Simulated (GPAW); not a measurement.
Consider wurtzite (AlN)1-x(ScN)x, x = 0.5.

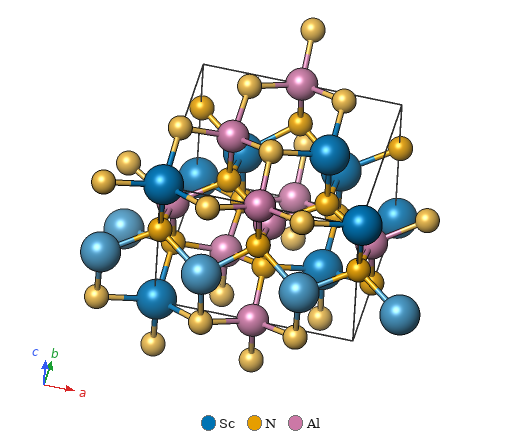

The structure (scandium blue, nitrogen orange, aluminium pink). Some periodic images of atoms are drawn too.

```xyz
16
Lattice="6.6020 0.0000 0.0000 0.0000 5.7175 0.0000 0.0000 0.0000 5.2810" Properties=species:S:1:pos:R:3 pbc="T T T"
Sc    0.0614    0.0570    0.0149
N     0.1044    2.0283    0.7169
Al    0.0362    1.9301    2.6355
N     0.0255    0.1037    3.1751
Al    1.6915    2.8122    0.0090
N     1.7726    4.6615    0.5239
Sc    1.6906    4.7207    2.6609
N     1.6644    2.7260    3.3503
Al    3.2668    0.0182    5.2715
N     3.1761    1.8008    0.7103
Al    3.2602    1.8626    2.6502
N     3.2828    0.1076    3.3623
Sc    4.9045    2.8282    0.0420
N     4.8702    4.8540    0.5315
Sc    4.9241    4.8012    2.6567
N     4.9358    2.7450    3.1651
```

Absorber: atom 2, with 1 Al at 1.91 Å, 1 Al at 1.92 Å, 1 Sc at 2.08 Å and 1 Sc at 2.09 Å (distorted tetrahedral). Method: GPAW, PBE, excited-electron core hole (neutral cell), 16-atom cell with 5.3 Å between holes, 4×4×4 k points, dipole transitions, Gaussian full width 0.9 eV up to 4 eV, rising linearly to 3.5 eV at 25 eV.

Question: Where do the maxima of the N K edge fall?

Main maxima up to 24 eV above the zero (height): 1.5 eV (1.41), 6.5 eV (1.99) and 21.5 eV (1.10). A K edge sees empty p states; the first features are N p mixed into the empty d states of the Sc neighbours, and the broad ones above probably into the cations' higher empty bands. The total-energy difference is 405.40 eV. One term is added: -7.82 eV, since the hole is spin-paired here and a spin-polarised one costs that much less in the free atom (computed apart). The photon energy is then 397.58 eV. The functional leaves an error of a few eV in such absolute values.

The N K spectrum (energy from the bottom of the conduction band, which holds the excited electron; intensity scaled to a mean of 1 over the first 20 eV):

```csv
E (eV),isotropic,ε ∥ x,ε ∥ y,ε ∥ z
-2.0,0.00,0.00,0.00,0.00
-0.5,0.05,0.05,0.03,0.06
1.0,1.32,1.03,1.30,1.64
2.5,1.19,1.47,1.09,1.01
4.0,1.17,0.77,1.55,1.19
5.5,1.78,1.72,1.61,2.01
7.0,1.83,2.19,1.47,1.84
8.5,1.33,1.36,1.44,1.19
10.0,0.94,1.04,1.05,0.74
11.5,0.66,0.53,0.73,0.72
13.0,0.52,0.53,0.50,0.54
14.5,0.48,0.45,0.45,0.53
16.0,0.51,0.49,0.46,0.56
17.5,0.65,0.66,0.49,0.80
19.0,0.88,0.91,0.63,1.10
20.5,1.06,1.00,0.85,1.33
22.0,1.09,0.98,0.96,1.32
23.5,1.00,0.95,0.92,1.12
25.0,0.88,0.92,0.87,0.86
26.5,0.79,0.89,0.86,0.62
28.0,0.72,0.83,0.80,0.52
```

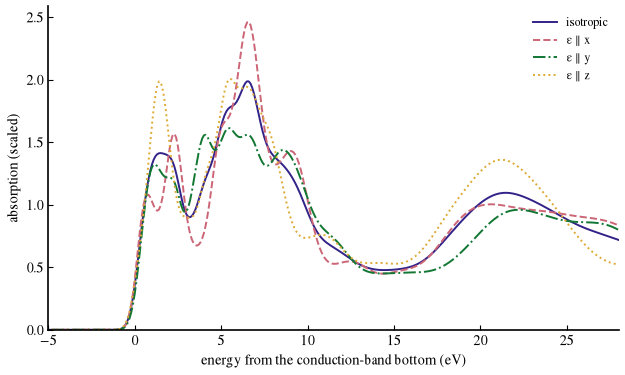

The N K edge.

The holes are only 5.3 Å apart, so the shape is probably not converged with cell size; no larger cell was run here. The mesh is coarse (0.30 Å⁻¹ between points), so small maxima may be mesh ripples.

Wall times of the underlying runs (GPAW, PBE, ScAlN2, 16 atoms, cutoff 500 eV), all on 4 MPI ranks of Intel Xeon at 2.70GHz, shared host:

| run | k-mesh | spectrum's k-mesh | empty bands | core hole | wall time |
| --- | --- | --- | --- | --- | --- |
| SCF | 4×5×5 | – | – | – | 3.6 min |
| core-level spectrum | 3×3×3 | 4×4×4 | 124 | XCH | 3.3 min |

[Banner, clock and machine lines of the logs are left out without a mark of their own.]

[Logs are printed without paths, hosts, clocks, repeated set-up lines and the standing remarks that a program may print on its own settings, such as how far it seeks lower states.]

[Hosts, paths, dates, database ids (printed as entryN), source tags and the programs' standing remarks are cut or masked in the printed files.]

[Lists of maxima count a maximum above −3 eV only where it reaches 4 % of the highest in the window and stands out from its surroundings by 2 % of it (1.5 % where it reaches 55 %); shoulders and weaker maxima are passed over, and of the rest the first, up to two pre-edge ones and the few strongest are named.]
